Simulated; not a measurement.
A ladder of methods for SiH2OF (SMILES O[SiH]F)

SiH2OF has 5 atoms, charge 0, and is taken as a doublet. SMILES: `O[SiH]F`. The coordinates come from a PBE0-D4/def2-TZVP relaxation. This is one conformer, not always the lowest.

```xyz
5

O    -0.6152   -0.8846   -0.2763
Si    0.2839    0.2457    0.4931
F     0.2070    1.6465   -0.2831
H    -1.5645   -0.7651   -0.3380
H     1.6888   -0.2426    0.4044
```

Quantity: the energy change with the O1–Si2 bond stretched from 1.636 to 2.455 Å, in eV. The values are calculated.

```tsv
level	kind	program	value (eV)	less FCI/STO-3G	CPU time (all runs)
UHF/STO-3G	Hartree–Fock	unnamed code	2.31	-0.12	0.46 s
UPBE/STO-3G	GGA	unnamed code	2.45	+0.02	4.3 s
U-r2SCAN0/STO-3G	hybrid meta-GGA	unnamed code	2.85	+0.42	12 s
U-wB97M-V/STO-3G	range-separated hybrid	unnamed code	2.85	+0.42	68 s
RPA@PBE/STO-3G	RPA	unnamed code	2.22	-0.21	5.1 s
UBCCD(T)/STO-3G	coupled cluster or CI	unnamed code	2.45	+0.02	1.3 s
UCCSD/STO-3G	coupled cluster or CI	unnamed code	2.47	+0.04	1 s
FCI/STO-3G	exact in the basis	unnamed code	2.43	0.00	51 s
```

FCI/STO-3G is exact within its basis and frozen core, so for wave-function methods in that basis the difference is their error; functionals converge differently with the basis, so for them it is only a difference. The first shape isn't each level's own minimum. The values span 2.22 to 2.85 eV. Spin contamination of the reference (⟨S²⟩ at least 0.1 too high) touches UHF/STO-3G, UBCCD(T)/STO-3G, UCCSD/STO-3G. All rows use very small basis sets, so even the best lies far from the true value. CPU times are rough (shared hosts): they show what a rung costs within a factor of a few.

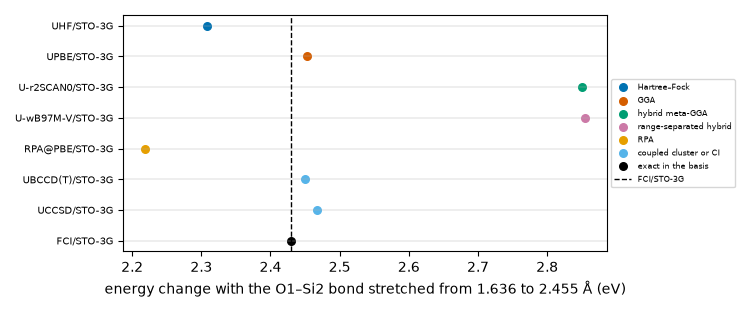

The values of the table, level by level.

Hardware for the timed runs behind this: one thread of Arm Neoverse V1. The machines were shared with other jobs. The program was a development build.
